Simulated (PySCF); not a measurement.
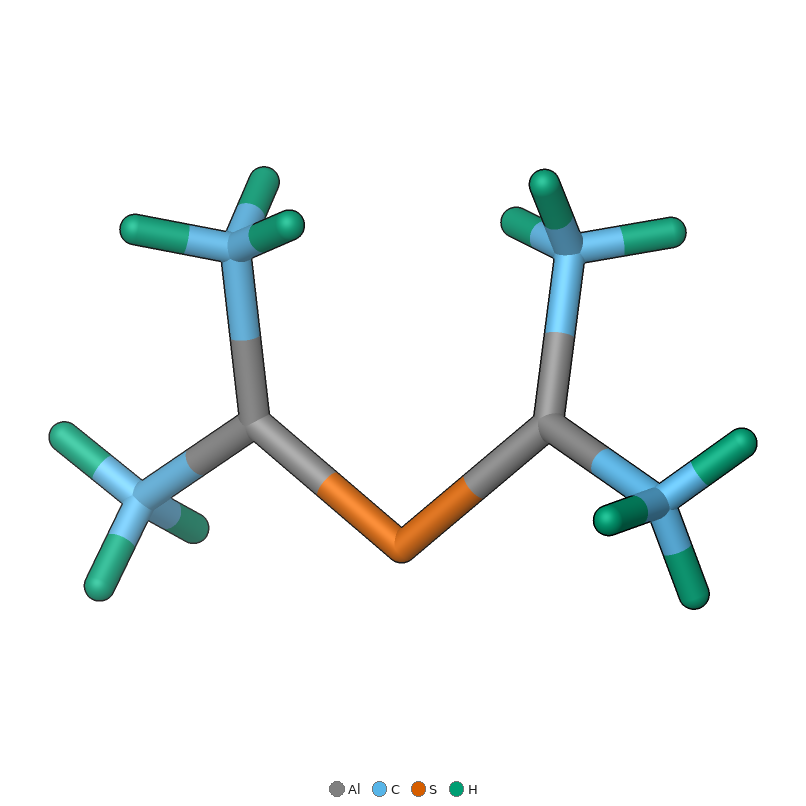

The picture shows a molecular structure as a stick model.

Identify the structure.

It has 19 atoms: 4 carbon, 12 hydrogen, 2 aluminium and 1 sulfur (C₄H₁₂Al₂S). Coordination: 2 Al trigonal planar; 4 C tetrahedral; 1 S bent.

More results for the same structure follow; atom numbers are the same in all pictures, views and colours differ. Computed geometry: PBE0-D3(BJ)/def2-SVP optimisation. No frequency run is at hand to confirm it as a minimum.

## Electronic properties

No frequency run is at hand to confirm it as a minimum. Method: PBE0/pcSseg-1 (pcSseg-2 on Al), gas phase (PySCF 2.14.0).

> Estimate the HOMO energy (Kohn–Sham orbital).

−7.34 eV.

> Estimate the dipole moment.

1.82 D.

> Estimate the LUMO energy (Kohn–Sham orbital).

−0.80 eV.

## Polarisability

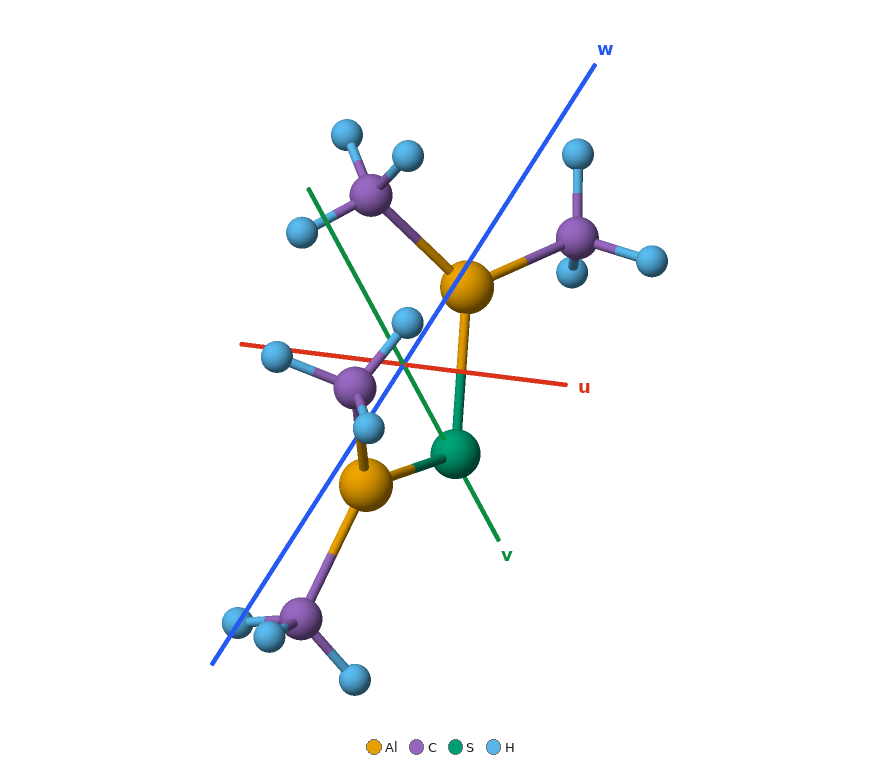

The lines u, v and w are the principal axes of the static dipole polarisability. No frequency run is at hand to confirm it as a minimum. Level of theory: B3LYP/def2-SVPD (PySCF 2.14.0).

> Along which axis is the molecule most polarisable, and along which least?

Most along w, least along u.

> Give the three principal values.

u 99.7, v 127.2, w 152.9 bohr³; mean 126.6, anisotropy 46.0 bohr³.

## NMR shielding

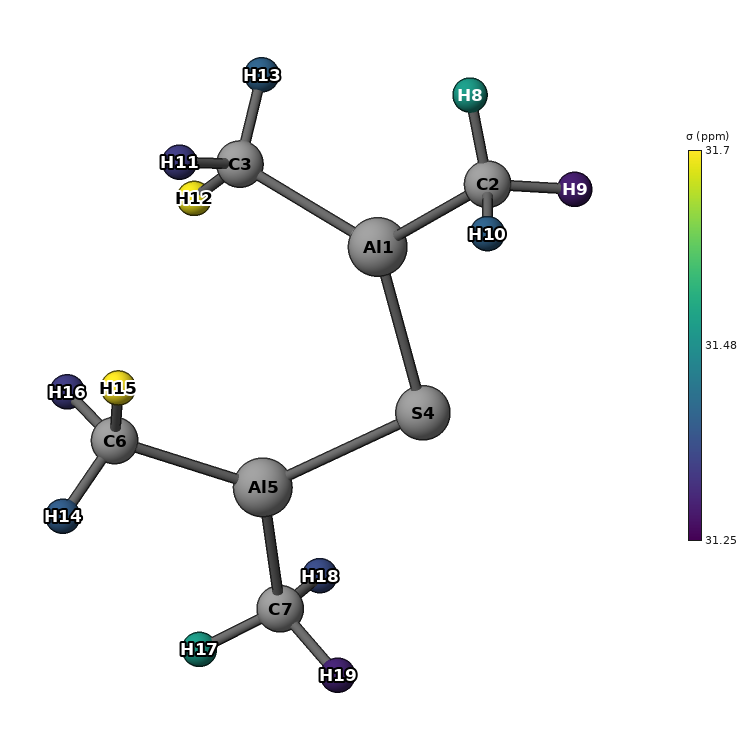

Atoms are coloured by their isotropic NMR shieldings (H only, the others grey). No frequency run is at hand to confirm it as a minimum. Properties computed with GIAO PBE0/pcSseg-1 (pcSseg-2 on Al) NMR shielding, non-relativistic, gas phase (PySCF 2.14.0).

> Which H atom is the most shielded (lowest chemical shift)?

H15 (31.70 ppm).

> Which H atom is the least shielded (highest chemical shift)?

H9, H19 (31.29 to 31.30 ppm).

> How wide is the range of H shifts?

0.41 ppm.

Give the isotropic NMR shieldings of the H atoms atom by atom.

```csv
atom,σ (ppm)
H8,31.50
H9,31.29
H10,31.39
H11,31.33
H12,31.69
H13,31.40
H14,31.39
H15,31.70
H16,31.33
H17,31.50
H18,31.36
H19,31.30
```

## Core levels

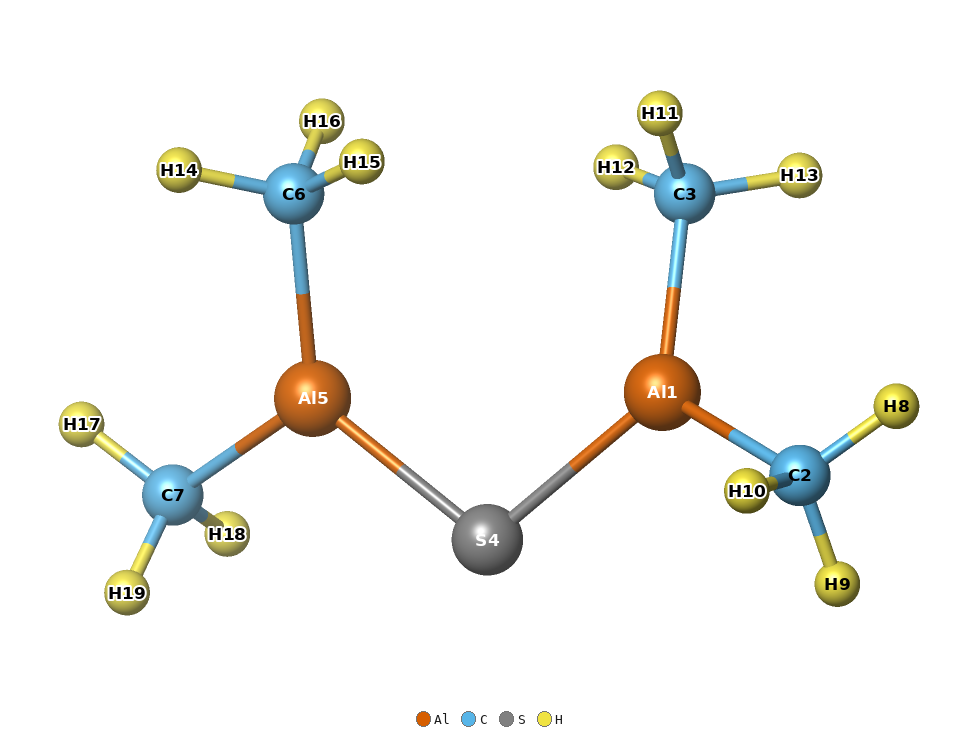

No frequency run is at hand to confirm it as a minimum. Method: delta-SCF UKS SCAN, pcX-2 on the ionised atom (unc-x2c-TZVPall on a metal), pcseg-1 elsewhere, spin-free X2C (PySCF 2.14.0).

Give the core-electron binding energies (to vacuum; p and d levels without spin–orbit splitting) of Al1 1s, Al1 2p, C2 1s, S4 1s, S4 2p.

```csv
atom,level,binding energy (eV)
Al1,1s,1566.3
Al1,2p,79.9
C2,1s,289.5
S4,1s,2475.3
S4,2p,168.0
```

Timing: 4 timed runs behind this (inputs of 19 atoms) took 53 s to 1.9 min of wall time each, on one thread of Arm Neoverse V1. For example: PBE0/pcSseg-1 Al:pcSseg-2 NMR shielding, 53 s; TDDFT B3LYP/def2-SVPD, 70 s; PBE0-D3(BJ)/def2-SVP geometry optimisation, 1.9 min. Each time covers all that its run computed. The hosts were shared with other jobs.
